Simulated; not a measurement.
Run report: GeH4ClOF, nudged elastic band

System: GeH4ClOF.
Method: RKS PBE-D4/def2-SVP.

It belongs to a series of runs on one base structure; here: band between the two ends. Figures and captions count atoms from 1; the log counts them from 0 in places.

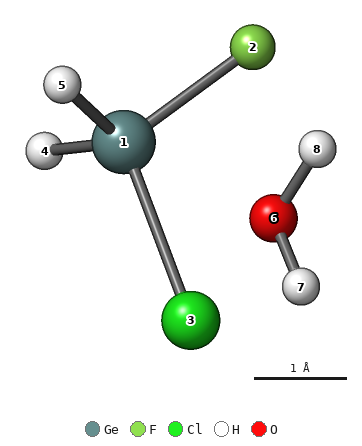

The input geometry (ball-and-stick view, seen at a tilt; atoms are numbered from 1 in the order of the input). Sticks mark near contacts. Bond lengths as drawn: Cl–Ge 2.18 Å, F–Ge 1.77 Å, Ge–H 1.54 to 1.55 Å and H–O 0.98 Å.

**Input**
```yaml
crystal:
  periodic: [false, false, false]
  atoms:
    - { symbol: Ge, position_ang: [-0.121148, -0.170867, -0.101589] }
    - { symbol: F, position_ang: [-0.163118, -0.299758, 1.663028] }
    - { symbol: Cl, position_ang: [1.955484, -0.398594, -0.724207] }
    - { symbol: H, position_ang: [-0.727513, 1.159423, -0.574034] }
    - { symbol: H, position_ang: [-0.836226, -1.462025, -0.569236] }
    - { symbol: O, position_ang: [1.183846, 2.040097, 1.250745] }
    - { symbol: H, position_ang: [2.033355, 1.653592, 0.960602] }
    - { symbol: H, position_ang: [0.914519, 1.430432, 1.96769] }
basis:
  gaussian: { orbitals: def2-SVP }
hamiltonian:
  xc: pbe
  dispersion: d4
neb:
  order_check: false
  images: 5
  f_tol: 0.03
  max_iterations: 60
  final_atoms:
    - { symbol: Ge, position_ang: [0.38716304, 0.20056574, -0.23193313] }
    - { symbol: F, position_ang: [-0.81186126, 0.68503004, 2.23157264] }
    - { symbol: Cl, position_ang: [1.78535757, 0.03146177, -1.89989206] }
    - { symbol: H, position_ang: [-0.82234017, 1.02798399, -0.68778917] }
    - { symbol: H, position_ang: [0.16687996, -1.23453675, 0.28817103] }
    - { symbol: O, position_ang: [1.26656673, 1.23668438, 0.99373229] }
    - { symbol: H, position_ang: [2.1967476, 0.96348977, 1.1046851] }
    - { symbol: H, position_ang: [0.07068553, 1.04162106, 2.0744523] }
  initial_path:
    images:
      - { positions_ang: [[-0.121148, -0.170867, -0.101589], [-0.163118, -0.299758, 1.663028], [1.955484, -0.398594, -0.724207], [-0.727513, 1.159423, -0.574034], [-0.836226, -1.462025, -0.569236], [1.183846, 2.040097, 1.250745], [2.033355, 1.653592, 0.960602], [0.914519, 1.430432, 1.96769]] }
      - { positions_ang: [[-0.08172798, -0.1170561, -0.06337099], [-0.10964704, -0.1852714, 1.78947516], [2.00049286, -0.27935482, -0.72475588], [-0.72688136, 1.18815383, -0.5613925], [-0.80422614, -1.4023752, -0.53612265], [1.15329984, 1.90606213, 1.04141441], [1.97801439, 1.54725508, 1.03867512], [0.82987443, 1.29488648, 1.88907633]] }
      - { positions_ang: [[-0.04230795, -0.0632452, -0.02515298], [-0.05617609, -0.07078481, 1.91592232], [2.04550172, -0.16011564, -0.72530477], [-0.72624971, 1.21688466, -0.548751], [-0.77222628, -1.34272539, -0.50300931], [1.12275367, 1.77202727, 0.83208383], [1.92267377, 1.44091815, 1.11674825], [0.74522987, 1.15934097, 1.81046266]] }
      - { positions_ang: [[-0.00288793, -0.0094343, 0.01306503], [-0.00270513, 0.04370179, 2.04236948], [2.09051058, -0.04087647, -0.72585365], [-0.72561807, 1.24561548, -0.5361095], [-0.74022641, -1.28307559, -0.46989596], [1.09220751, 1.6379924, 0.62275324], [1.86733316, 1.33458123, 1.19482137], [0.6605853, 1.02379545, 1.73184899]] }
      - { positions_ang: [[0.12712906, 0.06056571, -0.06860102], [-0.27242384, 0.25747787, 2.1054372], [1.98879291, -0.01676372, -1.11719979], [-0.75785877, 1.17307165, -0.58666939], [-0.43785762, -1.26689598, -0.21720697], [1.15032725, 1.50422306, 0.74641293], [1.97713797, 1.21088408, 1.16477595], [0.46395204, 1.02973732, 1.84605009]] }
      - { positions_ang: [[0.25714605, 0.13056572, -0.15026707], [-0.54214255, 0.47125396, 2.16850492], [1.88707524, 0.00734903, -1.50854592], [-0.79009947, 1.10052782, -0.63722928], [-0.13548883, -1.25071637, 0.03548203], [1.20844699, 1.37045372, 0.87007261], [2.08694278, 1.08718693, 1.13473053], [0.26731879, 1.03567919, 1.9602512]] }
      - { positions_ang: [[0.38716304, 0.20056574, -0.23193313], [-0.81186126, 0.68503004, 2.23157264], [1.78535757, 0.03146177, -1.89989206], [-0.82234017, 1.02798399, -0.68778917], [0.16687996, -1.23453675, 0.28817103], [1.26656673, 1.23668438, 0.99373229], [2.1967476, 0.96348977, 1.1046851], [0.07068553, 1.04162106, 2.0744523]] }
```

Launch command:
```bash
dft run input.yaml --threads 2 --pin off --max-ram 3072MiB --backend cpu --events-out ev --progress --plain --runs-dir out
```

**The program's output**
```
Engine: dft, x86_64-unknown-linux-gnu
Functional definition: PBE
  parameter kappa = 0.804
  parameter beta = 0.06672455060314922
  exchange = pbe_x(kappa = kappa, mu = beta*pi^2/3)
  correlation = pbe_c(beta = beta)
1069 factors; their error is unknown
mean field evaluation 1: about -73832.2994 eV, gradient 6.2e1 eV
mean field evaluation 2: about -73776.7378 eV, gradient 1.6e2 eV
mean field evaluation 4: about -73838.2567 eV, gradient 1.4e1 eV
mean field evaluation 8: about -73838.5640 eV, gradient 9.2e-2 eV
mean field evaluation 16: about -73838.5041 eV, gradient 6.0e-5 eV
mean field -73838.50414154 eV, -2713.5149776658 hartree, gradient 6.0e-5 eV, S^2 0.000000; 0 other end points of the search recorded, 0 dependent functions left out
the calculation of the forces begins
reference -73838.50417314 eV, -2713.5149788272 hartree; 35, 35 occupied and 63, 63 virtual orbitals, 1069 factors
1069 factors; their error is unknown
mean field evaluation 32: about -73838.3268 eV, gradient 6.1e-5 eV
mean field -73838.32676220 eV, -2713.5084590955 hartree, gradient 6.1e-5 eV, S^2 0.000000; 0 other end points of the search recorded, 0 dependent functions left out
[... from here on the field's lines of each further geometry are left out, up to the last ...]
NEB iter   1: max|band force component| = 5.738e0 eV/Å  barrier→ = 3.0043 eV  barrier← = 2.8214 eV  Δτ_max = 0.2000 Å  (187 SCF iters)
NEB iter   2: max|band force component| = 3.343e0 eV/Å  barrier→ = 1.3748 eV  barrier← = 1.1919 eV  Δτ_max = 0.2000 Å  (167 SCF iters)
NEB iter   3: max|band force component| = 1.426e0 eV/Å  barrier→ = 0.8306 eV  barrier← = 0.6478 eV  Δτ_max = 0.2000 Å  (160 SCF iters)
NEB iter   4: max|band force component| = 6.871e-1 eV/Å  barrier→ = 0.7104 eV  barrier← = 0.5275 eV  Δτ_max = 0.1119 Å  (149 SCF iters)
NEB iter   5: max|band force component| = 5.063e-1 eV/Å  barrier→ = 0.6332 eV  barrier← = 0.4503 eV  CI = image 3  Δτ_max = 0.1696 Å  (140 SCF iters)
NEB iter   6: max|band force component| = 7.348e-1 eV/Å  barrier→ = 0.6104 eV  barrier← = 0.4275 eV  CI = image 3  Δτ_max = 0.0855 Å  (138 SCF iters)
NEB iter   7: max|band force component| = 1.583e-1 eV/Å  barrier→ = 0.5896 eV  barrier← = 0.4067 eV  CI = image 3  Δτ_max = 0.1204 Å  (136 SCF iters)
NEB iter   8: max|band force component| = 1.415e-1 eV/Å  barrier→ = 0.5701 eV  barrier← = 0.3873 eV  CI = image 3  Δτ_max = 0.1024 Å  (140 SCF iters)
NEB iter   9: max|band force component| = 2.055e-1 eV/Å  barrier→ = 0.5659 eV  barrier← = 0.3831 eV  CI = image 3  Δτ_max = 0.0517 Å  (134 SCF iters)
NEB iter  10: max|band force component| = 1.469e-1 eV/Å  barrier→ = 0.5626 eV  barrier← = 0.3797 eV  CI = image 3  Δτ_max = 0.0253 Å  (139 SCF iters)
NEB iter  11: max|band force component| = 6.323e-2 eV/Å  barrier→ = 0.5618 eV  barrier← = 0.3790 eV  CI = image 3  Δτ_max = 0.0082 Å  (140 SCF iters)
NEB iter  12: max|band force component| = 3.783e-2 eV/Å  barrier→ = 0.5613 eV  barrier← = 0.3784 eV  CI = image 3  Δτ_max = 0.0169 Å  (126 SCF iters)
the calculation of the forces begins
reference -73838.27654357 eV, -2713.5066135947 hartree; 35, 35 occupied and 63, 63 virtual orbitals, 1069 factors
1069 factors; their error is unknown
mean field evaluation 608: about -73837.6300 eV, gradient 1.2e1 eV
mean field -73837.94337396 eV, -2713.4943698375 hartree, gradient 1.3e-5 eV, S^2 0.000000; 1 other end points of the search recorded, 0 dependent functions left out
the calculation of the forces begins
reference -73837.94340358 eV, -2713.4943709261 hartree; 35, 35 occupied and 63, 63 virtual orbitals, 1069 factors
NEB iter  13: max|band force component| = 1.663e-2 eV/Å  barrier→ = 0.5609 eV  barrier← = 0.3781 eV  CI = image 3  Δτ_max = 0.0000 Å  (270 SCF iters)
```

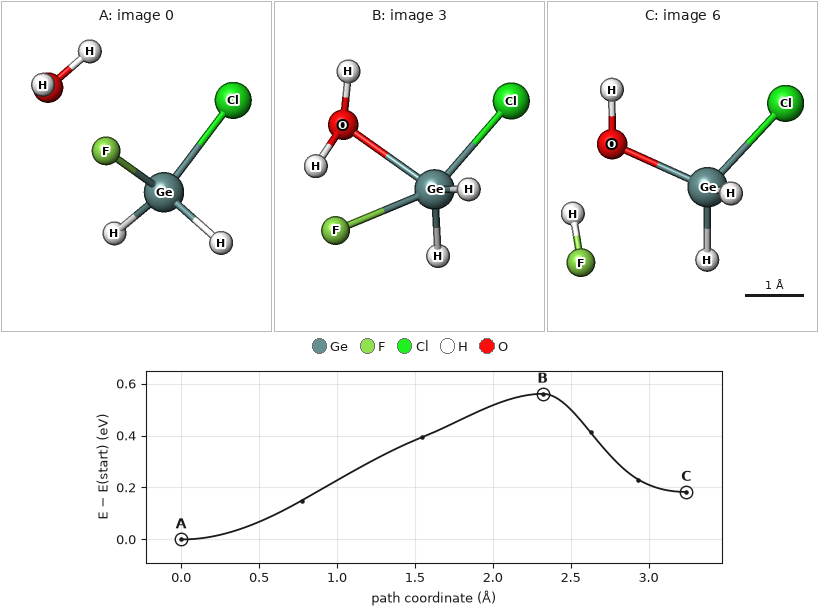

Images of the last band (counted from 0; ball-and-stick, seen at a tilt) above the energy along the path; the line is a cubic interpolation that uses the forces. The highest image is number 3, 0.561 eV above the start and 0.378 eV above the end (the climbing image); the end lies 0.183 eV above the start. The path is 3.24 Å long. The band converged in 13 iterations.

```
Total energy: -73838.09357236 eV, -2713.4998895266 hartree
Atom 0 at     0.143577     0.201553    -0.065017 Å, force    -0.018504    -0.007722    -0.010605 eV/Å
Atom 1 at    -0.700273     0.483098     1.772765 Å, force     0.000507    -0.001710     0.010647 eV/Å
Atom 2 at     1.805685     0.142640    -1.560345 Å, force     0.003248    -0.000415    -0.004540 eV/Å
Atom 3 at    -0.902145     1.094241    -0.748174 Å, force     0.006539    -0.000142    -0.000458 eV/Å
Atom 4 at     0.015876    -1.311589     0.194772 Å, force     0.005057     0.000651    -0.000451 eV/Å
Atom 5 at     1.261652     1.329169     1.134074 Å, force    -0.008231     0.015880     0.009527 eV/Å
Atom 6 at     2.155771     0.964848     1.290006 Å, force     0.010400    -0.011129     0.003345 eV/Å
Atom 7 at     0.459057     1.048339     1.854919 Å, force     0.000984     0.004587    -0.007466 eV/Å
Dipole moment:     0.176113    -0.023383     0.299910 e Å
this run last wrote the band of iteration 13 to [file]
```

**The last band as extended XYZ (Å, eV, eV/Å)**
```
8
Properties=species:S:1:pos:R:3:forces:R:3 image=0 energy=-73838.65446
Ge   -0.1211   -0.1709   -0.1016    0.0031   0.0047  -0.0024
F    -0.1631   -0.2998    1.6630   -0.0016  -0.0018   0.0076
Cl    1.9555   -0.3986   -0.7242   -0.0069   0.0004  -0.0010
H    -0.7275    1.1594   -0.5740    0.0033  -0.0002   0.0009
H    -0.8362   -1.4620   -0.5692    0.0053   0.0023   0.0005
O     1.1838    2.0401    1.2507    0.0002  -0.0080  -0.0052
H     2.0334    1.6536    0.9606   -0.0004   0.0021   0.0013
H     0.9145    1.4304    1.9677   -0.0030   0.0004  -0.0018
8
Properties=species:S:1:pos:R:3:forces:R:3 image=1 energy=-73838.50468
Ge   -0.0716   -0.0267   -0.0589   -0.0280  -0.0523  -0.0223
F    -0.3619   -0.0533    1.7126    0.1153  -0.1188  -0.0008
Cl    1.9428   -0.1587   -0.9541    0.0240  -0.0849   0.1309
H    -0.8632    1.1336   -0.6872    0.0194   0.0209   0.0312
H    -0.5490   -1.4725   -0.3263   -0.1406  -0.0153  -0.1278
O     1.2297    1.8044    1.1632   -0.0054   0.1112   0.0200
H     2.0925    1.3494    1.0767   -0.0184   0.0853  -0.0393
H     0.8199    1.3761    1.9470    0.0336   0.0539   0.0080
8
Properties=species:S:1:pos:R:3:forces:R:3 image=2 energy=-73838.26064
Ge   -0.0013    0.0962   -0.0197   -0.0405  -0.0297   0.0053
F    -0.6253    0.2118    1.7165    0.0206  -0.0912  -0.0109
Cl    1.8886    0.0280   -1.2462    0.0265  -0.0349   0.1033
H    -0.9014    1.1020   -0.7570    0.0006   0.0118  -0.0017
H    -0.2469   -1.4306   -0.0539   -0.0905  -0.0367  -0.0925
O     1.2446    1.5463    1.1302    0.0015   0.0649   0.0084
H     2.1397    1.1493    1.1687   -0.0043   0.0572  -0.0411
H     0.7412    1.2493    1.9344    0.0860   0.0586   0.0293
8
Properties=species:S:1:pos:R:3:forces:R:3 image=3 energy=-73838.09354
Ge    0.1436    0.2016   -0.0650   -0.0185  -0.0077  -0.0106
F    -0.7003    0.4831    1.7728    0.0005  -0.0017   0.0106
Cl    1.8057    0.1426   -1.5603    0.0032  -0.0004  -0.0045
H    -0.9021    1.0942   -0.7482    0.0065  -0.0001  -0.0005
H     0.0159   -1.3116    0.1948    0.0051   0.0007  -0.0005
O     1.2617    1.3292    1.1341   -0.0082   0.0159   0.0095
H     2.1558    0.9648    1.2900    0.0104  -0.0111   0.0033
H     0.4591    1.0483    1.8549    0.0010   0.0046  -0.0075
8
Properties=species:S:1:pos:R:3:forces:R:3 image=4 energy=-73838.24240
Ge    0.2409    0.2182   -0.1088    0.2664   0.0475  -0.1332
F    -0.6848    0.5421    1.9078   -0.0041   0.1431   0.3085
Cl    1.8094    0.1120   -1.6510    0.0563  -0.0515  -0.1906
H    -0.8894    1.0729   -0.7093    0.0769  -0.0054   0.0684
H     0.0411   -1.2741    0.2397    0.0445   0.1211   0.0550
O     1.2657    1.3014    1.0768    0.0068  -0.0875  -0.1127
H     2.1786    0.9809    1.2099    0.0425  -0.0122  -0.1369
H     0.2777    0.9990    1.9078   -0.4893  -0.1552   0.1417
8
Properties=species:S:1:pos:R:3:forces:R:3 image=5 energy=-73838.42401
Ge    0.3216    0.2234   -0.1675    0.1083   0.0113  -0.0776
F    -0.7414    0.5856    2.0630   -0.0869   0.0477   0.1647
Cl    1.8014    0.0707   -1.7725    0.0245  -0.0346  -0.1268
H    -0.8591    1.0644   -0.6787    0.0583   0.0077   0.0167
H     0.0834   -1.2335    0.2806    0.0497   0.0541   0.0234
O     1.2709    1.2669    1.0312    0.0045  -0.0485  -0.0406
H     2.2032    0.9891    1.1131    0.0160  -0.0053  -0.0784
H     0.1592    0.9855    2.0038   -0.1744  -0.0324   0.1186
8
Properties=species:S:1:pos:R:3:forces:R:3 image=6 energy=-73838.47159
Ge    0.3872    0.2006   -0.2319    0.0039  -0.0051   0.0255
F    -0.8119    0.6850    2.2316   -0.0057   0.0026  -0.0074
Cl    1.7854    0.0315   -1.8999    0.0073  -0.0029  -0.0043
H    -0.8223    1.0280   -0.6878   -0.0060   0.0020   0.0016
H     0.1669   -1.2345    0.2882    0.0013   0.0086  -0.0086
O     1.2666    1.2367    0.9937   -0.0249   0.0114  -0.0241
H     2.1967    0.9635    1.1047    0.0213  -0.0102   0.0027
H     0.0707    1.0416    2.0745    0.0028  -0.0065   0.0146
```

**Key numbers**

- outcome: converged
- highest image above the start: 0.561 eV
- highest image above the end: 0.378 eV
- hardware: 2 threads of Intel Xeon (Granite Rapids), 32 GiB of memory available, shared host
- wall time: 55 s (CPU time 1.7 min)
- peak memory: 0.16 GiB

Whether the highest image is a saddle point, and of what order, was not checked.
